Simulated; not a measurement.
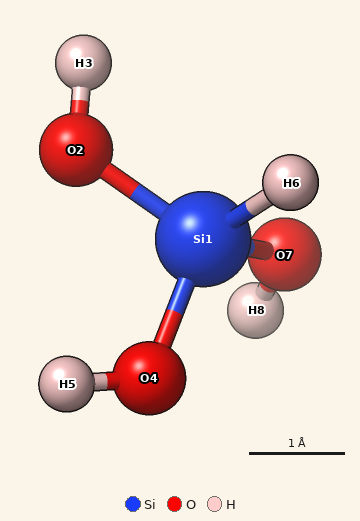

The starting structure (ball-and-stick view, seen at a tilt; atoms are numbered from 1 in the order of the input). Bond lengths as drawn: H–O 0.94 Å, H–Si 1.47 Å and O–Si 1.64 Å.

# SiH$_{4}$O$_{3}$: molecular dynamics (part 1 of 4)

- system: SiH$_{4}$O$_{3}$
- method: RHF/def2-SVP

It belongs to a series of runs on one base structure; here: dynamics from the start. Figures and captions count atoms from 1; the log counts them from 0 in places.

**Input file**
```yaml
crystal:
  periodic: [false, false, false]
  atoms:
    - { symbol: Si, position_ang: [-0.142309, -0.130358, -0.001278] }
    - { symbol: O, position_ang: [0.132547, -0.102723, 1.619732] }
    - { symbol: H, position_ang: [-0.547312, 0.15622, 2.220692] }
    - { symbol: O, position_ang: [1.29318, -0.545333, -0.6688] }
    - { symbol: H, position_ang: [2.083134, -0.431034, -0.164375] }
    - { symbol: H, position_ang: [-0.642106, 1.167939, -0.460799] }
    - { symbol: O, position_ang: [-1.276004, -1.223812, -0.439909] }
    - { symbol: H, position_ang: [-1.05073, -2.140399, -0.476362] }
basis:
  gaussian: { orbitals: def2-SVP }
hamiltonian:
  xc: hf
md:
  timestep: 0.5
  n_steps: 500
  ensemble: nvt_langevin
  temperature: 1000.0
  initial_velocities: maxwell_boltzmann
  seed: 425035
  friction: 0.01
```

Run on 1 thread of Arm Neoverse V1, 24 GiB of memory available, shared host.

Launch command:
```bash
dft run input.yaml --threads 1 --pin off --max-ram 2048MiB --backend cpu --events-out ev --progress --plain --runs-dir out
```

**What the program printed**
```
Engine: dft, aarch64-unknown-linux-gnu
Functional definition: HF
  exchange = exact_x
  correlation = 0
807 factors; integrals over basis functions are off by at most 4.4e-4 eV
mean field evaluation 1: about -14029.2260 eV, gradient 4.9e1 eV
mean field evaluation 2: about -14029.2265 eV, gradient 4.9e1 eV
mean field evaluation 4: about -14033.6084 eV, gradient 2.5e0 eV
mean field evaluation 8: about -14033.6286 eV, gradient 1.1e-2 eV
mean field -14033.62858820 eV, -515.7263382814 hartree, gradient 1.4e-5 eV, S^2 0.000000; 0 other end points of the search recorded, 0 dependent functions left out
the calculation of the forces begins
reference -14033.62858820 eV, -515.7263382814 hartree; 21, 21 occupied and 59, 59 virtual orbitals, 807 factors
md step     0: t =     0.00 fs  T =   875.0 K  F+E_penalty+E_count = -14033.62858820 eV  E_kin = 0.904820 eV  (29 SCF iters)
these checks for a lower state are left out or cut short: starts, cluster_reference, orbital_swaps, neighbouring_geometries, increment
807 factors; integrals over basis functions are off by at most 4.4e-4 eV
mean field -14033.61229321 eV, -515.7257394515 hartree, gradient 2.4e-5 eV, S^2 0.000000; 0 other end points of the search recorded, 0 dependent functions left out
the calculation of the forces begins
reference -14033.61229321 eV, -515.7257394515 hartree; 21, 21 occupied and 59, 59 virtual orbitals, 807 factors
md step     1: t =     0.50 fs  T =   860.3 K  F+E_penalty+E_count = -14033.61229321 eV  E_kin = 0.889645 eV  (21 SCF iters)
[... from here on the SCF iterations and repeated set-up lines of each step are left out, up to the last step ...]
md step     2: t =     1.00 fs  T =   853.1 K  F+E_penalty+E_count = -14033.57025730 eV  E_kin = 0.882171 eV  (21 SCF iters)
md step     3: t =     1.50 fs  T =   854.3 K  F+E_penalty+E_count = -14033.51560514 eV  E_kin = 0.883451 eV  (22 SCF iters)
md step     4: t =     2.00 fs  T =   809.1 K  F+E_penalty+E_count = -14033.46704114 eV  E_kin = 0.836669 eV  (22 SCF iters)
md step     5: t =     2.50 fs  T =   759.0 K  F+E_penalty+E_count = -14033.44242027 eV  E_kin = 0.784848 eV  (22 SCF iters)
md step     6: t =     3.00 fs  T =   748.2 K  F+E_penalty+E_count = -14033.43582368 eV  E_kin = 0.773744 eV  (22 SCF iters)
md step     7: t =     3.50 fs  T =   747.0 K  F+E_penalty+E_count = -14033.43326993 eV  E_kin = 0.772486 eV  (22 SCF iters)
md step     8: t =     4.00 fs  T =   771.1 K  F+E_penalty+E_count = -14033.41629187 eV  E_kin = 0.797352 eV  (22 SCF iters)
md step     9: t =     4.50 fs  T =   729.2 K  F+E_penalty+E_count = -14033.37523691 eV  E_kin = 0.754055 eV  (22 SCF iters)
md step    10: t =     5.00 fs  T =   717.6 K  F+E_penalty+E_count = -14033.31211490 eV  E_kin = 0.742011 eV  (22 SCF iters)
md step    11: t =     5.50 fs  T =   598.5 K  F+E_penalty+E_count = -14033.23385616 eV  E_kin = 0.618936 eV  (22 SCF iters)
md step    12: t =     6.00 fs  T =   513.0 K  F+E_penalty+E_count = -14033.16842839 eV  E_kin = 0.530461 eV  (22 SCF iters)
md step    13: t =     6.50 fs  T =   513.0 K  F+E_penalty+E_count = -14033.14570409 eV  E_kin = 0.530535 eV  (22 SCF iters)
md step    14: t =     7.00 fs  T =   528.6 K  F+E_penalty+E_count = -14033.15623178 eV  E_kin = 0.546564 eV  (22 SCF iters)
md step    15: t =     7.50 fs  T =   553.8 K  F+E_penalty+E_count = -14033.17355300 eV  E_kin = 0.572705 eV  (22 SCF iters)
md step    16: t =     8.00 fs  T =   565.8 K  F+E_penalty+E_count = -14033.17335820 eV  E_kin = 0.585074 eV  (22 SCF iters)
md step    17: t =     8.50 fs  T =   675.8 K  F+E_penalty+E_count = -14033.14675858 eV  E_kin = 0.698790 eV  (22 SCF iters)
md step    18: t =     9.00 fs  T =   680.1 K  F+E_penalty+E_count = -14033.10135721 eV  E_kin = 0.703280 eV  (22 SCF iters)
md step    19: t =     9.50 fs  T =   626.9 K  F+E_penalty+E_count = -14033.05747321 eV  E_kin = 0.648286 eV  (22 SCF iters)
md step    20: t =    10.00 fs  T =   575.9 K  F+E_penalty+E_count = -14033.04240854 eV  E_kin = 0.595489 eV  (22 SCF iters)
md step    21: t =    10.50 fs  T =   580.5 K  F+E_penalty+E_count = -14033.06555473 eV  E_kin = 0.600285 eV  (22 SCF iters)
md step    22: t =    11.00 fs  T =   648.3 K  F+E_penalty+E_count = -14033.11752045 eV  E_kin = 0.670404 eV  (22 SCF iters)
md step    23: t =    11.50 fs  T =   704.7 K  F+E_penalty+E_count = -14033.18153371 eV  E_kin = 0.728724 eV  (22 SCF iters)
md step    24: t =    12.00 fs  T =   754.3 K  F+E_penalty+E_count = -14033.23143743 eV  E_kin = 0.779993 eV  (22 SCF iters)
md step    25: t =    12.50 fs  T =   742.7 K  F+E_penalty+E_count = -14033.24303117 eV  E_kin = 0.767972 eV  (22 SCF iters)
md step    26: t =    13.00 fs  T =   684.4 K  F+E_penalty+E_count = -14033.21456359 eV  E_kin = 0.707743 eV  (25 SCF iters)
md step    27: t =    13.50 fs  T =   700.5 K  F+E_penalty+E_count = -14033.16662977 eV  E_kin = 0.724351 eV  (22 SCF iters)
md step    28: t =    14.00 fs  T =   776.2 K  F+E_penalty+E_count = -14033.14798671 eV  E_kin = 0.802632 eV  (22 SCF iters)
md step    29: t =    14.50 fs  T =   808.4 K  F+E_penalty+E_count = -14033.19010281 eV  E_kin = 0.835948 eV  (22 SCF iters)
md step    30: t =    15.00 fs  T =   911.4 K  F+E_penalty+E_count = -14033.25259371 eV  E_kin = 0.942503 eV  (22 SCF iters)
md step    31: t =    15.50 fs  T =   925.8 K  F+E_penalty+E_count = -14033.27919845 eV  E_kin = 0.957331 eV  (22 SCF iters)
md step    32: t =    16.00 fs  T =   900.8 K  F+E_penalty+E_count = -14033.25123511 eV  E_kin = 0.931516 eV  (22 SCF iters)
md step    33: t =    16.50 fs  T =   778.2 K  F+E_penalty+E_count = -14033.18865099 eV  E_kin = 0.804712 eV  (22 SCF iters)
md step    34: t =    17.00 fs  T =   745.7 K  F+E_penalty+E_count = -14033.12259130 eV  E_kin = 0.771082 eV  (22 SCF iters)
md step    35: t =    17.50 fs  T =   647.9 K  F+E_penalty+E_count = -14033.07735216 eV  E_kin = 0.669947 eV  (22 SCF iters)
md step    36: t =    18.00 fs  T =   663.8 K  F+E_penalty+E_count = -14033.06450863 eV  E_kin = 0.686448 eV  (22 SCF iters)
md step    37: t =    18.50 fs  T =   698.3 K  F+E_penalty+E_count = -14033.08083529 eV  E_kin = 0.722101 eV  (22 SCF iters)
md step    38: t =    19.00 fs  T =   749.0 K  F+E_penalty+E_count = -14033.10819851 eV  E_kin = 0.774528 eV  (21 SCF iters)
md step    39: t =    19.50 fs  T =   712.5 K  F+E_penalty+E_count = -14033.11584390 eV  E_kin = 0.736735 eV  (22 SCF iters)
md step    40: t =    20.00 fs  T =   741.4 K  F+E_penalty+E_count = -14033.08807530 eV  E_kin = 0.766683 eV  (22 SCF iters)
md step    41: t =    20.50 fs  T =   668.4 K  F+E_penalty+E_count = -14033.02825624 eV  E_kin = 0.691194 eV  (22 SCF iters)
md step    42: t =    21.00 fs  T =   579.9 K  F+E_penalty+E_count = -14032.95283350 eV  E_kin = 0.599690 eV  (22 SCF iters)
md step    43: t =    21.50 fs  T =   525.6 K  F+E_penalty+E_count = -14032.89541152 eV  E_kin = 0.543544 eV  (22 SCF iters)
md step    44: t =    22.00 fs  T =   515.7 K  F+E_penalty+E_count = -14032.88468893 eV  E_kin = 0.533326 eV  (21 SCF iters)
md step    45: t =    22.50 fs  T =   525.4 K  F+E_penalty+E_count = -14032.92004150 eV  E_kin = 0.543333 eV  (22 SCF iters)
md step    46: t =    23.00 fs  T =   569.7 K  F+E_penalty+E_count = -14032.95669326 eV  E_kin = 0.589152 eV  (21 SCF iters)
md step    47: t =    23.50 fs  T =   542.5 K  F+E_penalty+E_count = -14032.95067414 eV  E_kin = 0.560989 eV  (22 SCF iters)
md step    48: t =    24.00 fs  T =   481.1 K  F+E_penalty+E_count = -14032.90194050 eV  E_kin = 0.497543 eV  (22 SCF iters)
md step    49: t =    24.50 fs  T =   416.5 K  F+E_penalty+E_count = -14032.83268090 eV  E_kin = 0.430655 eV  (26 SCF iters)
md step    50: t =    25.00 fs  T =   365.2 K  F+E_penalty+E_count = -14032.77456100 eV  E_kin = 0.377640 eV  (22 SCF iters)
md step    51: t =    25.50 fs  T =   339.9 K  F+E_penalty+E_count = -14032.75510459 eV  E_kin = 0.351461 eV  (22 SCF iters)
md step    52: t =    26.00 fs  T =   349.2 K  F+E_penalty+E_count = -14032.78201108 eV  E_kin = 0.361051 eV  (22 SCF iters)
md step    53: t =    26.50 fs  T =   365.2 K  F+E_penalty+E_count = -14032.83918359 eV  E_kin = 0.377675 eV  (22 SCF iters)
md step    54: t =    27.00 fs  T =   422.8 K  F+E_penalty+E_count = -14032.90038978 eV  E_kin = 0.437256 eV  (22 SCF iters)
md step    55: t =    27.50 fs  T =   498.5 K  F+E_penalty+E_count = -14032.94378515 eV  E_kin = 0.515510 eV  (22 SCF iters)
md step    56: t =    28.00 fs  T =   447.2 K  F+E_penalty+E_count = -14032.94694807 eV  E_kin = 0.462489 eV  (22 SCF iters)
md step    57: t =    28.50 fs  T =   418.5 K  F+E_penalty+E_count = -14032.91667908 eV  E_kin = 0.432752 eV  (22 SCF iters)
md step    58: t =    29.00 fs  T =   420.6 K  F+E_penalty+E_count = -14032.88409449 eV  E_kin = 0.434954 eV  (22 SCF iters)
md step    59: t =    29.50 fs  T =   426.5 K  F+E_penalty+E_count = -14032.88398311 eV  E_kin = 0.441051 eV  (22 SCF iters)
md step    60: t =    30.00 fs  T =   414.6 K  F+E_penalty+E_count = -14032.91932591 eV  E_kin = 0.428759 eV  (22 SCF iters)
md step    61: t =    30.50 fs  T =   517.8 K  F+E_penalty+E_count = -14032.96596743 eV  E_kin = 0.535441 eV  (21 SCF iters)
md step    62: t =    31.00 fs  T =   555.4 K  F+E_penalty+E_count = -14032.98946076 eV  E_kin = 0.574318 eV  (21 SCF iters)
md step    63: t =    31.50 fs  T =   546.1 K  F+E_penalty+E_count = -14032.97540661 eV  E_kin = 0.564673 eV  (22 SCF iters)
md step    64: t =    32.00 fs  T =   494.1 K  F+E_penalty+E_count = -14032.92947472 eV  E_kin = 0.510970 eV  (21 SCF iters)
md step    65: t =    32.50 fs  T =   430.6 K  F+E_penalty+E_count = -14032.87173548 eV  E_kin = 0.445297 eV  (22 SCF iters)
md step    66: t =    33.00 fs  T =   456.0 K  F+E_penalty+E_count = -14032.82734660 eV  E_kin = 0.471519 eV  (22 SCF iters)
md step    67: t =    33.50 fs  T =   445.9 K  F+E_penalty+E_count = -14032.81894237 eV  E_kin = 0.461096 eV  (22 SCF iters)
md step    68: t =    34.00 fs  T =   462.8 K  F+E_penalty+E_count = -14032.85854255 eV  E_kin = 0.478547 eV  (22 SCF iters)
md step    69: t =    34.50 fs  T =   588.2 K  F+E_penalty+E_count = -14032.93309993 eV  E_kin = 0.608273 eV  (22 SCF iters)
md step    70: t =    35.00 fs  T =   694.8 K  F+E_penalty+E_count = -14033.01424562 eV  E_kin = 0.718432 eV  (22 SCF iters)
md step    71: t =    35.50 fs  T =   717.1 K  F+E_penalty+E_count = -14033.05859054 eV  E_kin = 0.741562 eV  (22 SCF iters)
md step    72: t =    36.00 fs  T =   741.7 K  F+E_penalty+E_count = -14033.04611655 eV  E_kin = 0.766993 eV  (22 SCF iters)
md step    73: t =    36.50 fs  T =   693.9 K  F+E_penalty+E_count = -14033.00479003 eV  E_kin = 0.717572 eV  (25 SCF iters)
md step    74: t =    37.00 fs  T =   644.0 K  F+E_penalty+E_count = -14032.98738148 eV  E_kin = 0.665913 eV  (22 SCF iters)
md step    75: t =    37.50 fs  T =   683.2 K  F+E_penalty+E_count = -14033.02565341 eV  E_kin = 0.706438 eV  (21 SCF iters)
md step    76: t =    38.00 fs  T =   746.0 K  F+E_penalty+E_count = -14033.08970184 eV  E_kin = 0.771410 eV  (21 SCF iters)
md step    77: t =    38.50 fs  T =   752.0 K  F+E_penalty+E_count = -14033.12708720 eV  E_kin = 0.777636 eV  (22 SCF iters)
md step    78: t =    39.00 fs  T =   683.2 K  F+E_penalty+E_count = -14033.11341106 eV  E_kin = 0.706525 eV  (22 SCF iters)
md step    79: t =    39.50 fs  T =   587.8 K  F+E_penalty+E_count = -14033.06666699 eV  E_kin = 0.607798 eV  (22 SCF iters)
md step    80: t =    40.00 fs  T =   499.3 K  F+E_penalty+E_count = -14033.00698321 eV  E_kin = 0.516272 eV  (22 SCF iters)
md step    81: t =    40.50 fs  T =   432.3 K  F+E_penalty+E_count = -14032.95587979 eV  E_kin = 0.447050 eV  (22 SCF iters)
md step    82: t =    41.00 fs  T =   440.2 K  F+E_penalty+E_count = -14032.93945528 eV  E_kin = 0.455174 eV  (22 SCF iters)
md step    83: t =    41.50 fs  T =   480.2 K  F+E_penalty+E_count = -14032.96469882 eV  E_kin = 0.496603 eV  (23 SCF iters)
md step    84: t =    42.00 fs  T =   533.7 K  F+E_penalty+E_count = -14033.02615040 eV  E_kin = 0.551882 eV  (22 SCF iters)
md step    85: t =    42.50 fs  T =   599.2 K  F+E_penalty+E_count = -14033.10383862 eV  E_kin = 0.619598 eV  (22 SCF iters)
md step    86: t =    43.00 fs  T =   704.9 K  F+E_penalty+E_count = -14033.15489052 eV  E_kin = 0.728920 eV  (22 SCF iters)
md step    87: t =    43.50 fs  T =   671.9 K  F+E_penalty+E_count = -14033.14606582 eV  E_kin = 0.694801 eV  (22 SCF iters)
md step    88: t =    44.00 fs  T =   601.4 K  F+E_penalty+E_count = -14033.07817418 eV  E_kin = 0.621925 eV  (21 SCF iters)
md step    89: t =    44.50 fs  T =   606.3 K  F+E_penalty+E_count = -14033.00058438 eV  E_kin = 0.626918 eV  (22 SCF iters)
md step    90: t =    45.00 fs  T =   621.6 K  F+E_penalty+E_count = -14032.97595935 eV  E_kin = 0.642786 eV  (21 SCF iters)
md step    91: t =    45.50 fs  T =   618.2 K  F+E_penalty+E_count = -14033.00857631 eV  E_kin = 0.639297 eV  (22 SCF iters)
md step    92: t =    46.00 fs  T =   671.9 K  F+E_penalty+E_count = -14033.05560915 eV  E_kin = 0.694798 eV  (21 SCF iters)
md step    93: t =    46.50 fs  T =   654.7 K  F+E_penalty+E_count = -14033.07170774 eV  E_kin = 0.676969 eV  (22 SCF iters)
md step    94: t =    47.00 fs  T =   665.1 K  F+E_penalty+E_count = -14033.04989709 eV  E_kin = 0.687812 eV  (22 SCF iters)
md step    95: t =    47.50 fs  T =   638.1 K  F+E_penalty+E_count = -14033.01020790 eV  E_kin = 0.659798 eV  (22 SCF iters)
md step    96: t =    48.00 fs  T =   566.5 K  F+E_penalty+E_count = -14032.98433170 eV  E_kin = 0.585841 eV  (25 SCF iters)
md step    97: t =    48.50 fs  T =   542.5 K  F+E_penalty+E_count = -14032.98570677 eV  E_kin = 0.560940 eV  (22 SCF iters)
md step    98: t =    49.00 fs  T =   592.2 K  F+E_penalty+E_count = -14033.01779316 eV  E_kin = 0.612391 eV  (22 SCF iters)
md step    99: t =    49.50 fs  T =   657.2 K  F+E_penalty+E_count = -14033.07995617 eV  E_kin = 0.679618 eV  (22 SCF iters)
md step   100: t =    50.00 fs  T =   693.5 K  F+E_penalty+E_count = -14033.15747499 eV  E_kin = 0.717181 eV  (22 SCF iters)
md step   101: t =    50.50 fs  T =   743.5 K  F+E_penalty+E_count = -14033.22650632 eV  E_kin = 0.768864 eV  (22 SCF iters)
md step   102: t =    51.00 fs  T =   780.3 K  F+E_penalty+E_count = -14033.26990245 eV  E_kin = 0.806901 eV  (21 SCF iters)
md step   103: t =    51.50 fs  T =   777.5 K  F+E_penalty+E_count = -14033.27448074 eV  E_kin = 0.804020 eV  (21 SCF iters)
md step   104: t =    52.00 fs  T =   746.7 K  F+E_penalty+E_count = -14033.24845537 eV  E_kin = 0.772109 eV  (21 SCF iters)
md step   105: t =    52.50 fs  T =   684.8 K  F+E_penalty+E_count = -14033.21485143 eV  E_kin = 0.708156 eV  (21 SCF iters)
md step   106: t =    53.00 fs  T =   681.1 K  F+E_penalty+E_count = -14033.19992743 eV  E_kin = 0.704292 eV  (21 SCF iters)
md step   107: t =    53.50 fs  T =   661.9 K  F+E_penalty+E_count = -14033.20548096 eV  E_kin = 0.684479 eV  (22 SCF iters)
md step   108: t =    54.00 fs  T =   711.2 K  F+E_penalty+E_count = -14033.21577005 eV  E_kin = 0.735461 eV  (22 SCF iters)
md step   109: t =    54.50 fs  T =   701.9 K  F+E_penalty+E_count = -14033.22278692 eV  E_kin = 0.725869 eV  (22 SCF iters)
md step   110: t =    55.00 fs  T =   680.9 K  F+E_penalty+E_count = -14033.21937954 eV  E_kin = 0.704098 eV  (22 SCF iters)
md step   111: t =    55.50 fs  T =   762.6 K  F+E_penalty+E_count = -14033.20263076 eV  E_kin = 0.788597 eV  (22 SCF iters)
md step   112: t =    56.00 fs  T =   719.5 K  F+E_penalty+E_count = -14033.18292136 eV  E_kin = 0.743989 eV  (23 SCF iters)
md step   113: t =    56.50 fs  T =   724.5 K  F+E_penalty+E_count = -14033.17122539 eV  E_kin = 0.749156 eV  (21 SCF iters)
md step   114: t =    57.00 fs  T =   743.1 K  F+E_penalty+E_count = -14033.16952651 eV  E_kin = 0.768394 eV  (22 SCF iters)
md step   115: t =    57.50 fs  T =   736.3 K  F+E_penalty+E_count = -14033.17886569 eV  E_kin = 0.761422 eV  (21 SCF iters)
md step   116: t =    58.00 fs  T =   762.7 K  F+E_penalty+E_count = -14033.18652306 eV  E_kin = 0.788729 eV  (21 SCF iters)
md step   117: t =    58.50 fs  T =   793.9 K  F+E_penalty+E_count = -14033.18517332 eV  E_kin = 0.820909 eV  (21 SCF iters)
md step   118: t =    59.00 fs  T =   761.0 K  F+E_penalty+E_count = -14033.16644767 eV  E_kin = 0.786908 eV  (22 SCF iters)
md step   119: t =    59.50 fs  T =   735.9 K  F+E_penalty+E_count = -14033.12305160 eV  E_kin = 0.760982 eV  (22 SCF iters)
md step   120: t =    60.00 fs  T =   722.9 K  F+E_penalty+E_count = -14033.05747794 eV  E_kin = 0.747517 eV  (25 SCF iters)
md step   121: t =    60.50 fs  T =   633.6 K  F+E_penalty+E_count = -14032.99298202 eV  E_kin = 0.655195 eV  (21 SCF iters)
md step   122: t =    61.00 fs  T =   602.6 K  F+E_penalty+E_count = -14032.96756027 eV  E_kin = 0.623170 eV  (21 SCF iters)
md step   123: t =    61.50 fs  T =   576.3 K  F+E_penalty+E_count = -14032.97327832 eV  E_kin = 0.595973 eV  (21 SCF iters)
md step   124: t =    62.00 fs  T =   577.3 K  F+E_penalty+E_count = -14032.97619477 eV  E_kin = 0.597019 eV  (22 SCF iters)
md step   125: t =    62.50 fs  T =   514.6 K  F+E_penalty+E_count = -14032.96455073 eV  E_kin = 0.532112 eV  (22 SCF iters)
md step   126: t =    63.00 fs  T =   492.3 K  F+E_penalty+E_count = -14032.94902720 eV  E_kin = 0.509057 eV  (22 SCF iters)
md step   127: t =    63.50 fs  T =   481.7 K  F+E_penalty+E_count = -14032.94466872 eV  E_kin = 0.498100 eV  (22 SCF iters)
md step   128: t =    64.00 fs  T =   484.1 K  F+E_penalty+E_count = -14032.95153286 eV  E_kin = 0.500581 eV  (22 SCF iters)
md step   129: t =    64.50 fs  T =   485.1 K  F+E_penalty+E_count = -14032.95939167 eV  E_kin = 0.501634 eV  (22 SCF iters)
md step   130: t =    65.00 fs  T =   492.6 K  F+E_penalty+E_count = -14032.96910015 eV  E_kin = 0.509406 eV  (21 SCF iters)
md step   131: t =    65.50 fs  T =   487.8 K  F+E_penalty+E_count = -14032.97998134 eV  E_kin = 0.504435 eV  (21 SCF iters)
md step   132: t =    66.00 fs  T =   504.2 K  F+E_penalty+E_count = -14032.98672882 eV  E_kin = 0.521417 eV  (21 SCF iters)
md step   133: t =    66.50 fs  T =   524.1 K  F+E_penalty+E_count = -14032.97574757 eV  E_kin = 0.541956 eV  (22 SCF iters)
md step   134: t =    67.00 fs  T =   472.8 K  F+E_penalty+E_count = -14032.94020504 eV  E_kin = 0.488872 eV  (21 SCF iters)
md step   135: t =    67.50 fs  T =   459.6 K  F+E_penalty+E_count = -14032.89680933 eV  E_kin = 0.475282 eV  (21 SCF iters)
md step   136: t =    68.00 fs  T =   425.0 K  F+E_penalty+E_count = -14032.88004639 eV  E_kin = 0.439506 eV  (22 SCF iters)
md step   137: t =    68.50 fs  T =   457.2 K  F+E_penalty+E_count = -14032.91242635 eV  E_kin = 0.472818 eV  (22 SCF iters)
md step   138: t =    69.00 fs  T =   507.5 K  F+E_penalty+E_count = -14032.98369300 eV  E_kin = 0.524751 eV  (21 SCF iters)
md step   139: t =    69.50 fs  T =   575.7 K  F+E_penalty+E_count = -14033.06433061 eV  E_kin = 0.595277 eV  (21 SCF iters)
md step   140: t =    70.00 fs  T =   625.8 K  F+E_penalty+E_count = -14033.12161950 eV  E_kin = 0.647106 eV  (22 SCF iters)
md step   141: t =    70.50 fs  T =   636.9 K  F+E_penalty+E_count = -14033.14352120 eV  E_kin = 0.658567 eV  (21 SCF iters)
md step   142: t =    71.00 fs  T =   609.1 K  F+E_penalty+E_count = -14033.14723767 eV  E_kin = 0.629833 eV  (22 SCF iters)
md step   143: t =    71.50 fs  T =   593.3 K  F+E_penalty+E_count = -14033.14966578 eV  E_kin = 0.613570 eV  (22 SCF iters)
md step   144: t =    72.00 fs  T =   541.4 K  F+E_penalty+E_count = -14033.15227845 eV  E_kin = 0.559813 eV  (25 SCF iters)
md step   145: t =    72.50 fs  T =   572.1 K  F+E_penalty+E_count = -14033.15451773 eV  E_kin = 0.591640 eV  (22 SCF iters)
md step   146: t =    73.00 fs  T =   562.4 K  F+E_penalty+E_count = -14033.15694579 eV  E_kin = 0.581549 eV  (22 SCF iters)
md step   147: t =    73.50 fs  T =   526.2 K  F+E_penalty+E_count = -14033.15089145 eV  E_kin = 0.544171 eV  (22 SCF iters)
md step   148: t =    74.00 fs  T =   526.1 K  F+E_penalty+E_count = -14033.13717474 eV  E_kin = 0.544061 eV  (22 SCF iters)
md step   149: t =    74.50 fs  T =   517.8 K  F+E_penalty+E_count = -14033.11447626 eV  E_kin = 0.535450 eV  (22 SCF iters)
md step   150: t =    75.00 fs  T =   464.7 K  F+E_penalty+E_count = -14033.07710330 eV  E_kin = 0.480540 eV  (21 SCF iters)
md step   151: t =    75.50 fs  T =   401.1 K  F+E_penalty+E_count = -14033.02824664 eV  E_kin = 0.414782 eV  (21 SCF iters)
md step   152: t =    76.00 fs  T =   422.0 K  F+E_penalty+E_count = -14032.99532883 eV  E_kin = 0.436388 eV  (22 SCF iters)
```

Cost: the run behind this (8 atoms in its input) took 8.1 min of wall time on one thread of Arm Neoverse V1. The machine was shared, and the program was a development build.
